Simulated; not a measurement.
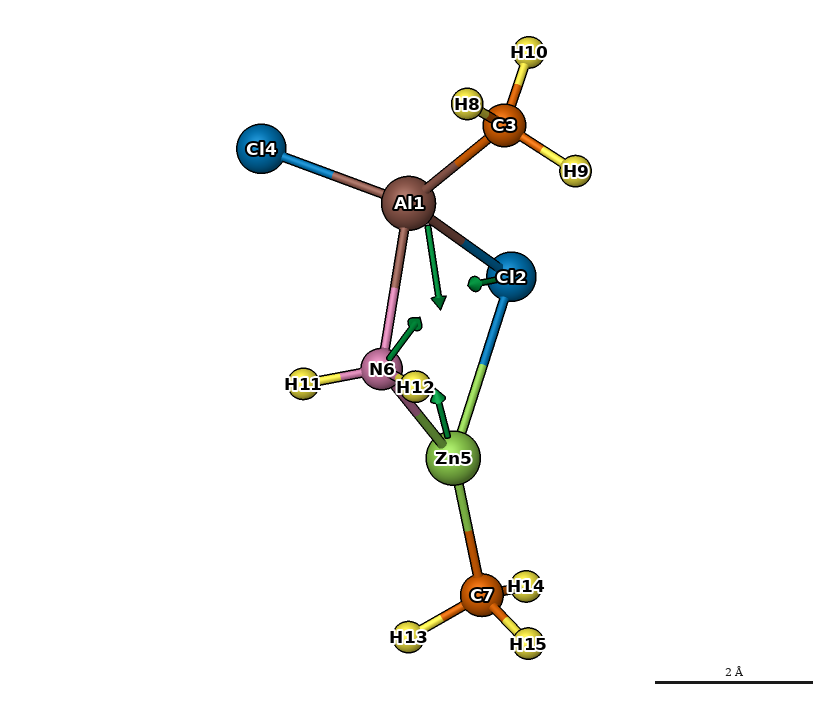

Arrows show the forces on the atoms, 0.4 Å of arrow for 1 eV/Å; forces under a tenth of the largest aren't drawn. Level of theory: PBE0-D4/def2-SVP.

On which atom is the force largest, and how large is it?

Answer. On Al1: 2.82 eV/Å.

Along which bond is the force strongest?

Answer. Al1–N6, now 2.238 Å: the forces pull its atoms together, so a first step downhill shortens it.

Timing: the PBE0-D4/def2-SVP run behind this (15 atoms in its input) took 2.8 min (wall time) on one NVIDIA H100 GPU, with 2 threads (processor not recorded). The GPU was shared with other jobs. The program was a development build.
